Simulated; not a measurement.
# Screened interactions in CaVO3 (Pm-3m)

Aim: U, U′ and J for the V t2g shell of CaVO3 (Pm-3m).

Program: an electronic-structure code. Level of theory: non-magnetic LDA, then constrained RPA, plane waves, PAW. Results are calculated unless marked as measured.

## (1) Starting point

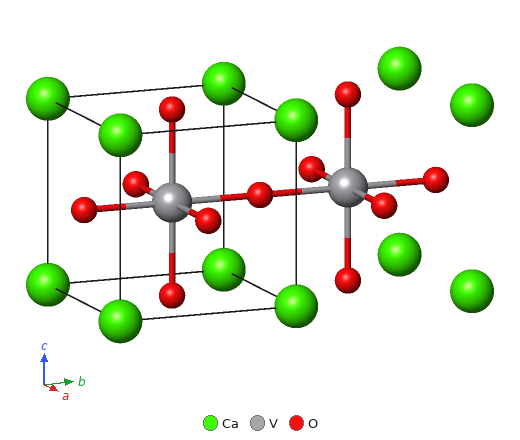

The cell as given, slightly off an axis (calcium green, vanadium grey, oxygen red). 1×2×1 cells are drawn. Some periodic images of atoms are drawn too.

Coordinates:

```cif
data_structure
_symmetry_space_group_name_H-M 'Pm-3m'
_symmetry_Int_Tables_number 221
_cell_length_a 3.8304
_cell_length_b 3.8304
_cell_length_c 3.8304
_cell_angle_alpha 90.000
_cell_angle_beta 90.000
_cell_angle_gamma 90.000
_cell_volume 56.20
loop_
_atom_site_label
_atom_site_type_symbol
_atom_site_symmetry_multiplicity
_atom_site_Wyckoff_symbol
_atom_site_fract_x
_atom_site_fract_y
_atom_site_fract_z
_atom_site_occupancy
Ca1 Ca 1 a 0.00000 0.00000 0.00000 1
V1 V 1 b 0.50000 0.50000 0.50000 1
O1 O 3 c 0.00000 0.50000 0.50000 1
```

The cell and positions are those that the Materials Project relaxed with its own functionals (PBE, PBE+U or r2SCAN), kept fixed. The program's search for lower electronic states was switched off, so nothing shows that the state found is the lowest. The default PAW set here is soft_2. Its files were made with PBE.

## (2) LDA bands and orbital weights

This step: DFT, LDA, plane waves, PAW.

Contents of input.yaml:

```yaml
crystal:
  lattice:
    - [0.0, -3.830406, 0.0]
    - [0.0, 0.0, 3.830406]
    - [-3.830406, 0.0, 0.0]
  atoms:
    - { symbol: Ca, position: [0.0, 0.0, 0.0] }
    - { symbol: V, position: [0.5, 0.5, 0.5] }
    - { symbol: O, position: [0.5, 0.5, 0.0] }
    - { symbol: O, position: [0.5, 0.0, 0.5] }
    - { symbol: O, position: [0.0, 0.5, 0.5] }
kpoints:
  mp_grid: { grid: [6, 6, 6] }
  band_path:
    path:
      - [[0.0, 0.0, 0.0], [0.0, 0.5, 0.0], [0.5, 0.5, 0.0], [0.0, 0.0, 0.0], [0.5, 0.5, 0.5], [0.0, 0.5, 0.0]]
      - [[0.5, 0.5, 0.5], [0.5, 0.5, 0.0]]
    npoints: 10
hamiltonian:
  xc: lda
scf:
  occupations: { method: gaussian, width: 0.08 }
  n_extra_bands: 19
  max_iter: 150
  lower_state_search: "off"
output:
  eigenvalues: true
  fatbands: true
  write_density: true
  write_potential: true
  elf: true
  volumetric_format: npy
```

On the command line:

```console
dft run input.yaml --threads 4 --pin off --max-ram 14745MiB --backend cpu --events-out ev --progress --plain --runs-dir out
```

Numbers of over 12 decimals in the logs are rounded to 6 here.

The log of the run:

```text
scf.n_extra_bands = 19 over 21 filled bands (N_el = 41.0): the run solves 40 bands
Engine: dft, aarch64-unknown-linux-gnu
Pseudopotentials: kind: paw
Pseudopotential: Ca, paw, valence charge 10, recommended cutoff 420 eV (normal), Ca.paw
Pseudopotential: V, paw, valence charge 13, recommended cutoff 420 eV (normal), V.paw
Pseudopotential: O, paw, valence charge 6, recommended cutoff 420 eV (normal), O.paw
Functional definition: SPW92
  exchange = slater_x
  correlation = pw_c
Crystal: 5 atoms, lattice volume = 56.200 Å³
Basis set: ecut = 420 eV, 1045 PW (Γ)
Bands: 40, of which v1, the nominal top of the filled ones, is band 21 counted from 1 (20 counted from 0)
Symmetry: 48 space group operations
Space group: Pm-3m (ITA 221), of the structure as read, at distance tolerance 3.8e-5 Å
k-points: 20 of 216
Non-local potential: Ca, projectors of the file, l = 0: 3, l = 1: 2, l = 2: 2
Non-local potential: V, projectors of the file, l = 0: 3, l = 1: 2, l = 2: 3, l = 3: 1
Non-local potential: O, projectors of the file, l = 0: 2, l = 1: 2, l = 2: 1
PAW form: soft (Blöchl's): semilocal exchange-correlation on the pseudo side does not see the compensation charge
PAW frozen core: Ca, regenerated for the run's functional, and the local potential with it (the file was generated under x = pbe(κ = 0.804, μ = 0.219515), c = pbe(β = 0.066725))
PAW frozen core: V, regenerated for the run's functional, and the local potential with it (the file was generated under x = pbe(κ = 0.804, μ = 0.219515), c = pbe(β = 0.066725))
PAW frozen core: O, regenerated for the run's functional, and the local potential with it (the file was generated under x = pbe(κ = 0.804, μ = 0.219515), c = pbe(β = 0.066725))
PAW one-centre angular grid: Ca, 110 points (default); XC on 64 Gauss nodes
PAW one-centre angular grid: V, 590 points (default); XC on 64 Gauss nodes
PAW one-centre angular grid: O, 110 points (default); XC on 64 Gauss nodes
Initial density: superposition of atomic densities (neutral atoms: chi_scale 0, normalization atom), corrected by the library's trained network
Initial wavefunctions: pseudopotential atomic-orbital guess
Functional: x = slater, c = lda
SCF iter   1: F=—  HF=-6305.469648 eV  |F-HF|=—  |Δ(HF+E_count)|=         —  Δρ=2.08e-2  dr2=2.28e-1  ethr=1.77e-3  ⟨swp⟩=7.7  Hψ=3819  notcnv=0  defer=106
preconditioner: auto → Kerker (q_TF=auto, 2.589 Å⁻¹)  [metal: Δε(μ)=0.079 eV  Ē_g=18.960 eV  σ=0.080 eV  W_gap=0.45  n_scr=18 (ndim 8)  ℏωp=27.6 eV  f_vac=0.003  D(μ)=2.24/eV (n_scr^D=18)]
SCF iter   2: F=—  HF=-6305.433137 eV  |F-HF|=—  |Δ(HF+E_count)|=   3.65e-2  Δρ=1.10e-2  dr2=7.05e-2  ethr=5.57e-4  ⟨swp⟩=2.0  Hψ=1041  notcnv=0  defer=191
SCF iter   3: F=—  HF=-6305.418864 eV  |F-HF|=—  |Δ(HF+E_count)|=   1.43e-2  Δρ=1.49e-3  dr2=8.95e-4  ethr=1.72e-4  ⟨swp⟩=2.0  Hψ=791  notcnv=0  defer=191
SCF iter   4: F=—  HF=-6305.418709 eV  |F-HF|=—  |Δ(HF+E_count)|=   1.55e-4  Δρ=3.04e-4  dr2=9.53e-5  ethr=2.18e-6  ⟨swp⟩=2.1  Hψ=652  notcnv=0  defer=191
SCF iter   5: F=—  HF=-6305.418690 eV  |F-HF|=—  |Δ(HF+E_count)|=   1.88e-5  Δρ=1.22e-4  dr2=2.00e-5  ethr=2.32e-7  ⟨swp⟩=2.0  Hψ=721  notcnv=0  defer=194
SCF iter   6: F=—  HF=-6305.418685 eV  |F-HF|=—  |Δ(HF+E_count)|=   5.50e-6  Δρ=2.79e-5  dr2=1.34e-6  ethr=4.87e-8  ⟨swp⟩=1.6  Hψ=623  notcnv=0  defer=194
SCF iter   7: F=-6305.418684 eV  HF=-6305.418684 eV  |F-HF|=5.40e-9  |Δ(HF+E_count)|=   4.82e-7  Δρ=5.93e-6  dr2=1.56e-8  ethr=2.44e-10  ⟨swp⟩=8.1  Hψ=3806  notcnv=0
SCF 1 converged in 7 iterations: F = -6305.418684 eV  dr2 = 1.56e-8
  greatest PAW one-centre occupation: 1.000 electrons in one spin orbital (limit 2), on the V atom at site 1 (counted from 0), in its partial waves of l = 0
NSCF: frozen V_eff on 62 k-points
SCF converged after 7 iterations
Free energy (F): -6305.418684 eV
Harris-Foulkes:  -6305.418684 eV  (|F-HF|=5.40e-9)
Internal energy: -6305.411185 eV  (E = F + TS)
E sigma→0 (E₀):  -6305.414934 eV
Entropy (-TS):   -0.007499 eV (-1.500 meV/atom)
Fermi energy:    10.983051 eV
--- Per-component energies (eV) ---
  E_band       = -321.691828
  E_kinetic    = 1132.950010
  E_local      = -2746.628272  (includes V_loc(G=0)·N_el)
  E_nonlocal   = 169.540565
  E_hartree    = 1053.082893
  E_xc         = -482.867499
  E_vxc        = -615.654933  (∫ρ·V_xc dr)
  E_paw        = -2314.841936  (= ΣΔE_a)
  E_vpaw       = -368.072337  (= ΣTr[D̂ρ^β])
  E_aug_tail   = 0.007769  (compensation charges beyond the density's cutoff)
  E_ewald      = -3117.574795
  E_core_change = 0.920080  (= ΣΔE_core)
  E_smearing   = -0.007499  (= −TS)
  E_closure    = 0.000000  (closes the sum)
  Σ components = -6305.418684   (vs F -6305.418684, Δ=0.00e0)
--- Band table (eV; the first three rows and the last of 20) ---
  k-point 0: bands = [... 17 lower, 8.5465, 8.5465, 8.5465, 10.0675, 10.0675, 10.0675, 12.3568, 12.3568, ... 15 higher]
  k-point 1: bands = [... 17 lower, 7.7157, 8.3876, 8.3876, 10.0989, 10.7182, 10.7182, 12.3669, 13.1535, ... 15 higher]
  k-point 2: bands = [... 17 lower, 7.2062, 8.2626, 8.2626, 10.1638, 11.6483, 11.6483, 12.3790, 14.2346, ... 15 higher]
  k-point 19: bands = [... 17 lower, 9.0754, 9.0754, 9.0754, 12.5516, 12.5516, 12.5516, 14.9466, 14.9466, ... 15 higher]
```

Elapsed: 2.1 s, on 4 threads of Arm Neoverse V1, shared host; peak memory 0.36 GiB.

In the SCF lines HF is the Harris–Foulkes energy and dr2 the Hartree energy of the density residual, in eV; the loop may stop once dr2 is under the threshold and the program's other checks hold. Hψ counts applications of the Hamiltonian.

The electronic bands at the labelled points (eV, zero at the Fermi level):

| point | band 17 | band 18 | band 19 | band 20 | band 21 | band 22 | band 23 | band 24 |
| --- | --- | --- | --- | --- | --- | --- | --- | --- |
| Γ | -3.12 | -2.44 | -2.44 | -2.44 | -0.92 | -0.92 | -0.92 | 1.37 |
| X | -4.70 | -3.96 | -2.77 | -2.77 | -0.79 | 1.06 | 1.06 | 1.40 |
| M | -4.05 | -3.91 | -3.91 | -2.01 | 1.04 | 1.04 | 1.36 | 2.43 |
| Γ | -3.12 | -2.44 | -2.44 | -2.44 | -0.92 | -0.92 | -0.92 | 1.37 |
| R | -6.48 | -1.91 | -1.91 | -1.91 | 1.57 | 1.57 | 1.57 | 3.96 |
| X | -4.70 | -3.96 | -2.77 | -2.77 | -0.79 | 1.06 | 1.06 | 1.40 |
| jump to R | -6.48 | -1.91 | -1.91 | -1.91 | 1.57 | 1.57 | 1.57 | 3.96 |
| M | -4.05 | -3.91 | -3.91 | -2.01 | 1.04 | 1.04 | 1.36 | 2.43 |

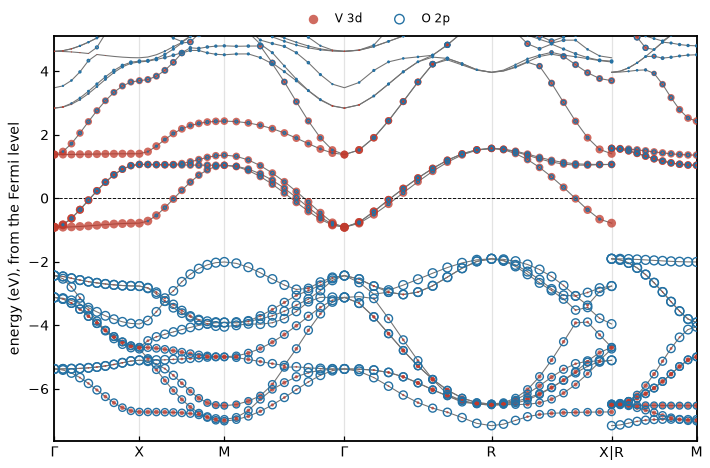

Electronic bands along the path; dots are coloured as in the legend, and their area grows with the weight.

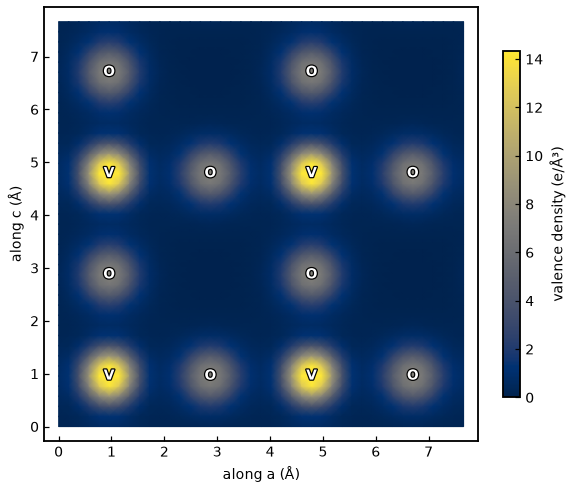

Valence density in the ac plane at fractional y = 0.500, with atoms of V and O within 0.2 Å of it. It is the smooth field of the valence electrons, not physical close to the nuclei. The map starts off the cell's origin, so that atoms lie inside it.

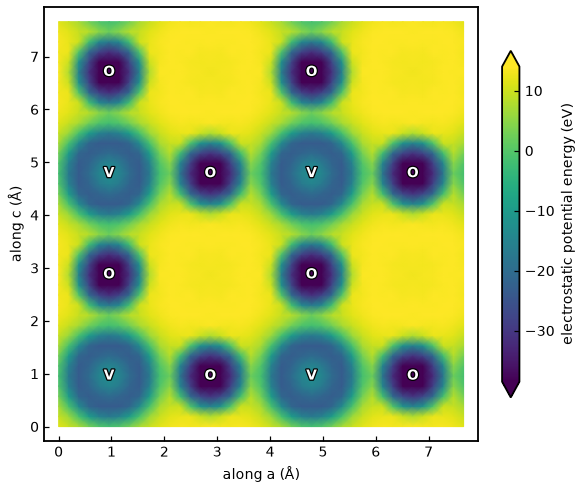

Electrostatic potential energy in the ac plane at fractional y = 0.500, with atoms of V and O within 0.2 Å of it. With pseudopotentials it is smooth inside the atoms' cores, unlike the true potential. The map starts off the cell's origin, so that atoms lie inside it.

## (3) Constrained RPA: V t2g, bands v1 to c2, 6×6×6 mesh, medium accuracy

Constrained RPA screens the interaction with every transition except those inside the target bands, which a later many-body model would treat itself.

This step: constrained RPA on LDA, plane waves, PAW.

input.yaml, the sections that differ from step 2:

```yaml
kpoints:
  mp_grid: { grid: [6, 6, 6] }
output:
  crpa:
    kmesh: [6, 6, 6]
    target_bands: [v1, c2]
    projections: [{ species: V, l: d, shell: 3, orbitals: [dxz, dyz, dxy] }]
  local_orbitals:
    kmesh: [6, 6, 6]
    orbitals: [{ species: V, l: d, shell: 3, orbitals: [dxz, dyz, dxy] }]
    window: { bands: [v1, c2] }
    seedname: lo
# crystal, hamiltonian, scf: as in step 2
```

The log of the run:

```text
[...]
Crystal: 5 atoms, lattice volume = 56.200 Å³
Basis set: ecut = 420 eV, 1045 PW (Γ)
Bands: 40, of which v1, the nominal top of the filled ones, is band 21 counted from 1 (20 counted from 0)
Symmetry: 48 space group operations
[...]
k-points: 20 of 216
[...]
SCF iter   1: F=—  HF=-6305.469650 eV  |F-HF|=—  |Δ(HF+E_count)|=         —  Δρ=2.08e-2  dr2=2.28e-1  ethr=1.77e-3  ⟨swp⟩=7.7  Hψ=3819  notcnv=0  defer=106
[...]
SCF iter   7: F=-6305.418684 eV  HF=-6305.418684 eV  |F-HF|=5.40e-9  |Δ(HF+E_count)|=   4.82e-7  Δρ=5.93e-6  dr2=1.56e-8  ethr=2.44e-10  ⟨swp⟩=8.2  Hψ=3798  notcnv=0
SCF 1 converged in 7 iterations: F = -6305.418684 eV  dr2 = 1.56e-8
[...]
NSCF: frozen V_eff on 23 k-points
[...]
cRPA screening: q 1/216
cRPA screening: q 2/216
cRPA screening: q 8/216 (q-point 3)
cRPA screening: q 14/216 (q-point 4)
cRPA screening: q 17/216 (q-point 8)
cRPA screening: q 29/216 (q-point 9)
cRPA screening: q 53/216 (q-point 10)
cRPA screening: q 65/216 (q-point 15)
cRPA screening: q 77/216 (q-point 16)
cRPA screening: q 89/216 (q-point 22)
cRPA screening: q 92/216 (q-point 44)
cRPA screening: q 100/216 (q-point 45)
cRPA screening: q 124/216 (q-point 46)
cRPA screening: q 136/216 (q-point 51)
cRPA screening: q 160/216 (q-point 52)
cRPA screening: q 184/216 (q-point 58)
cRPA screening: q 190/216 (q-point 87)
cRPA screening: q 198/216 (q-point 88)
cRPA screening: q 210/216 (q-point 94)
cRPA screening: q 216/216 (q-point 130)
SCF converged after 7 iterations
Free energy (F): -6305.418684 eV
[...]
Internal energy: -6305.411185 eV  (E = F + TS)
E sigma→0 (E₀):  -6305.414934 eV
Entropy (-TS):   -0.007499 eV (-1.500 meV/atom)
Fermi energy:    10.983051 eV
[...]
--- Band table (eV; the first three rows and the last of 20) ---
  k-point 0: bands = [... 17 lower, 8.5465, 8.5465, 8.5465, 10.0675, 10.0675, 10.0675, 12.3568, 12.3568, ... 15 higher]
  k-point 1: bands = [... 17 lower, 7.7157, 8.3876, 8.3876, 10.0989, 10.7182, 10.7182, 12.3669, 13.1535, ... 15 higher]
  k-point 2: bands = [... 17 lower, 7.2062, 8.2626, 8.2626, 10.1638, 11.6483, 11.6483, 12.3790, 14.2346, ... 15 higher]
  k-point 19: bands = [... 17 lower, 9.0754, 9.0754, 9.0754, 12.5516, 12.5516, 12.5516, 14.9466, 14.9466, ... 15 higher]
--- cRPA (band scheme, projected local orbitals): target bands 21..23 (1-based), 3 Wannier function(s), 6×6×6 mesh, 46 bands' worth read of 51 solved, ecut_chi 136.0 eV, v(q+G=0) probe_charge, pair densities all_electron ---
  bands read: the sum over 46 bands ends inside a degenerate multiplet in 36 slots, whose members it reads at an even weight; the widest, k=0: bands 45 to 47 (counted from 1) at 2/3 each
  χ-basis size per q: N_G = 196..216
  window electrons = 1.0000, filled by tetrahedron_uncorrected; constrained ε̄⁻¹(q = 0, 0) head = 0.165968; min gauge Gram eig = 0.7102
  Kanamori averages over each shell's own Wannier functions (sites counted from 0, functions from 1):
    Site 1, 3D, 3 of 5 d orbitals (Wannier functions 1, 2, 3; wannier90's mr 2, 3, 5):
      screened: U = 3.1944 eV, U' = 2.3413 eV, J = 0.4086 eV
      screened, to within: U = 4.6e-3 eV, U' = 4.6e-3 eV, J = 6.5e-4 eV
      bare: V = 16.1020 eV, V' = 14.9190 eV, J = 0.5557 eV
  Hermiticity witness max|P − P†| over intra, direct and exchange elements: 5.33e-15 eV (screened), 1.26e-19 eV (bare)
  Reality witness max|Im| over intra, direct and exchange elements: 1.25e-19 eV (screened), 5.16e-19 eV (bare)
```

The job ended after 2.4 min (4 threads; peak memory 0.7 GiB; 9 min of CPU time).

Numbers from this step:

| Item | Value |
| --- | --- |
| U | 3.194 eV |
| U prime (inter-orbital) | 2.341 eV |
| J | 0.4086 eV |
| bare V | 16.10 eV |
| bare J | 0.5557 eV |
| stated bound on U | 0.004521 eV |
| U over bare V | 0.1984 |
| electrons in the window | 1.000 |
| head of the constrained inverse dielectric matrix | 0.1660 |
| least eigenvalue of the projection's overlap | 0.7102 |
| target functions | 3 |
| bands in the sums | 46 |
| r.m.s. miss of the model bands | 0.003468 eV |
| width of the target bands | 2.484 eV |
| weight of the projected orbitals in the window | 0.7797 |

On the V t2g shell, screening brings the on-site interaction from 16.1 eV down to U = 3.19 eV.

Kanamori averages over each shell's functions. Crpa shells, by row:

| site | element | shell | orbitals | U (eV) | U' (eV) | J (eV) | bare V (eV) | bare V' (eV) | bare J (eV) | bound on U (eV) |
| --- | --- | --- | --- | --- | --- | --- | --- | --- | --- | --- |
| 2 | V | 3D | 3 | 3.194 | 2.341 | 0.4086 | 16.1 | 14.92 | 0.5557 | 0.004521 |

Density-density elements U_iijj, eV. U matrix, by row:

| orbital | V2 dxz | V2 dyz | V2 dxy |
| --- | --- | --- | --- |
| V2 dxz | 3.194 | 2.341 | 2.341 |
| V2 dyz | 2.341 | 3.194 | 2.341 |
| V2 dxy | 2.341 | 2.341 | 3.194 |

Exchange elements U_ijji, eV. J matrix, by row:

| orbital | V2 dxz | V2 dyz | V2 dxy |
| --- | --- | --- | --- |
| V2 dxz | - | 0.409 | 0.409 |
| V2 dyz | 0.409 | - | 0.409 |
| V2 dxy | 0.409 | 0.409 | - |

Projected local orbitals of the target window. The electronic bands at the labelled points (eV, zero at the Fermi level; # counts the bands kept):

| point | #1 | #2 | #3 |
| --- | --- | --- | --- |
| Γ | -0.92 | -0.92 | -0.92 |
| X | -0.79 | 1.06 | 1.06 |
| M | 1.04 | 1.04 | 1.36 |
| Γ | -0.92 | -0.92 | -0.92 |
| R | 1.57 | 1.57 | 1.57 |
| X | -0.79 | 1.06 | 1.06 |
| jump to R | 1.57 | 1.57 | 1.57 |
| M | 1.04 | 1.04 | 1.36 |

The same for Kohn-Sham, solved directly:

| point | #1 | #2 | #3 |
| --- | --- | --- | --- |
| Γ | -0.92 | -0.92 | -0.92 |
| X | -0.79 | 1.06 | 1.06 |
| M | 1.04 | 1.04 | 1.36 |
| Γ | -0.92 | -0.92 | -0.92 |
| R | 1.57 | 1.57 | 1.57 |
| X | -0.79 | 1.06 | 1.06 |
| R | 1.57 | 1.57 | 1.57 |
| M | 1.04 | 1.04 | 1.36 |

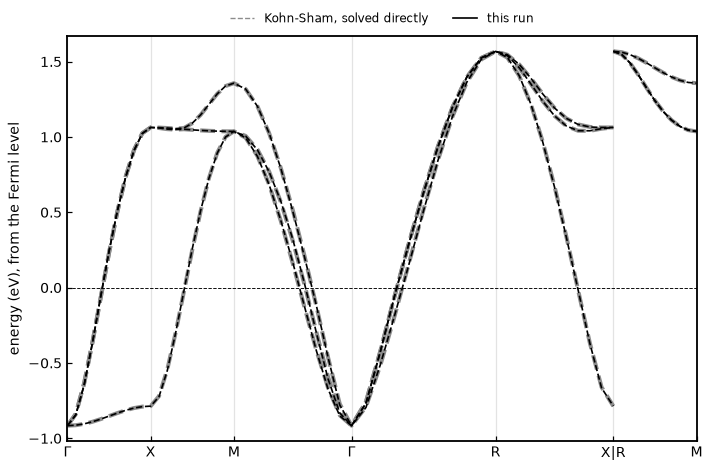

Electronic bands along the path; dashed: Kohn-Sham, solved directly.

Onsite levels, by row:

| orbital | level less Fermi level (eV) |
| --- | --- |
| V2 dxz | 0.6705 |
| V2 dyz | 0.6705 |
| V2 dxy | 0.6705 |

Largest distinct elements between sites. Hoppings, by row:

| from | to | cell | distance (Å) | t (eV) |
| --- | --- | --- | --- | --- |
| V2 dyz | V2 dyz | 1 0 0 | 3.83 | -0.2585 |
| V2 dyz | V2 dyz | -1 -1 0 | 5.417 | -0.0905 |
| V2 dyz | V2 dyz | 0 0 1 | 3.83 | -0.0247 |
| V2 dxy | V2 dxy | -1 0 -2 | 8.565 | -0.0127 |
| V2 dxz | V2 dyz | 1 0 1 | 5.417 | 0.0114 |
| V2 dyz | V2 dyz | 0 2 0 | 7.661 | 0.0108 |
| V2 dyz | V2 dyz | -2 2 0 | 10.83 | -0.0092 |
| V2 dxy | V2 dxy | -1 -1 1 | 6.634 | -0.0059 |
| V2 dxy | V2 dxy | -1 1 0 | 5.417 | 0.005 |
| V2 dxy | V2 dxz | 1 1 1 | 6.634 | -0.0035 |
| V2 dyz | V2 dyz | 2 0 1 | 8.565 | 0.0027 |
| V2 dxy | V2 dxy | 3 0 -2 | 13.81 | -0.0022 |

[end of part 1 of 2]

[Paths, hosts, dates, memory and timing lines, banners, echoed tables and standing remarks are left out of the program output.]

[Logs are printed without paths, hosts, clocks, repeated set-up lines and the standing remarks that a program may print on its own settings, such as how far it seeks lower states.]

[Runs of the session that timed out or met a known fault of the program may be left out.]

[Hosts, paths, dates, database ids (printed as entryN), source tags and the programs' standing remarks are cut or masked in the printed files.]
